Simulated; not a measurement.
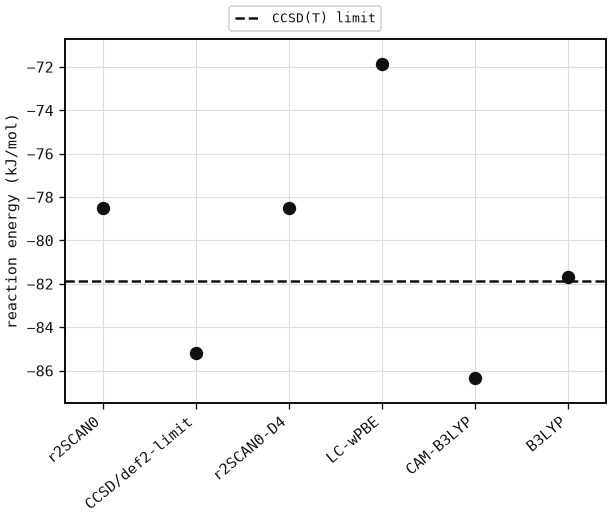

Electronic reaction energy of CH₅BFNOSi (OC1(F)NB1[SiH3]) + BSiH₅O (OB[SiH3]) → BSi₂H₇O ([SiH3]BO[SiH3]) + CH₃BFNO (OC1(F)BN1) (SMILES in brackets) at several levels (functionals in def2-TZVPP unless a basis is named), isolated molecules at PBE0-D4 triple-zeta geometries, minima by their frequencies, no zero-point or thermal terms. The line is frozen-core CCSD(T) at the basis limit (MP2 extrapolated from triple and quadruple zeta, plus CCSD(T) less MP2 in a smaller set). No dispersion term is added to r2SCAN0, LC-wPBE, CAM-B3LYP and B3LYP.

Which level comes closest to the line (CCSD(T) limit), and which misses most?

Answer. Closest B3LYP (−81.7 kJ/mol), against −81.9 kJ/mol; farthest LC-wPBE (−71.9 kJ/mol).

Give the values.

Answer.
```csv
level,kJ/mol,less CCSD(T) limit
r2SCAN0,−78.5,3.4
CCSD/def2-limit,−85.2,−3.3
r2SCAN0-D4,−78.5,3.4
LC-wPBE,−71.9,10.0
CAM-B3LYP,−86.3,−4.5
B3LYP,−81.7,0.2
CCSD(T) limit,−81.9,0.0
```

Known limits of this run: one conformer of each flexible molecule.
